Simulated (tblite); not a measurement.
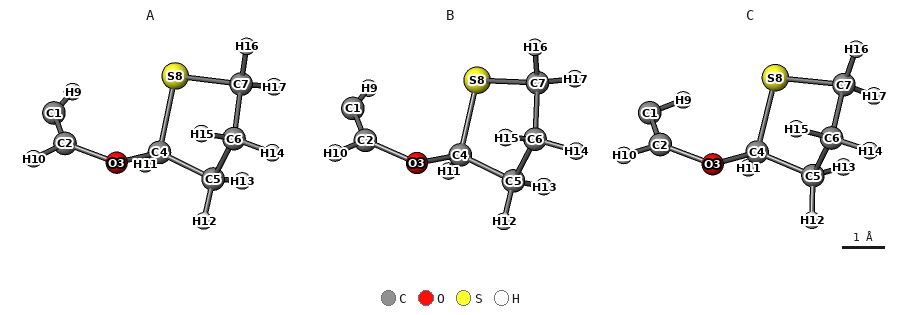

3 geometries from one relaxation of C6H9OS (multiplicity 2), in shuffled order. Style: ball-and-stick. Shown at a tilt.

Method: tblite, GFN2-xTB geometry optimisation, gas phase. 

Order the frames from highest to lowest energy.

Answer. C, A, B. They are steps 0, 12, 75, at +20.6 kcal/mol, +2.12 kcal/mol relative to the last. Over 75 geometry steps the energy falls by 20.6 kcal/mol. The largest move after the best rigid fit is that of H16, 0.52 Å. By element the largest moves are H 0.52 Å, S 0.30 Å, C 0.16 Å, O 0.11 Å. Some distances before and after: C5–H13 1.131 → 1.091 Å, C1–C2 1.330 → 1.292 Å, C1–H9 1.084 → 1.060 Å, C5–H12 1.106 → 1.090 Å. Bond angles that change, for instance: C2–C1–H9 120.8° → 145.0°, O3–C2–H10 121.3° → 108.2°, C6–C7–S8 97.6° → 106.5°. Groups turn about C6–C7 by about 20°, C5–C6 by about 20°, C7–S8 by about 20°.

The GFN2-xTB geometry optimisation behind this (17 atoms in its input) took 0.46 s (wall time) on one thread of Arm Neoverse V2, with a peak memory of 0.17 GiB. The host was shared with other jobs, which can slow a run.
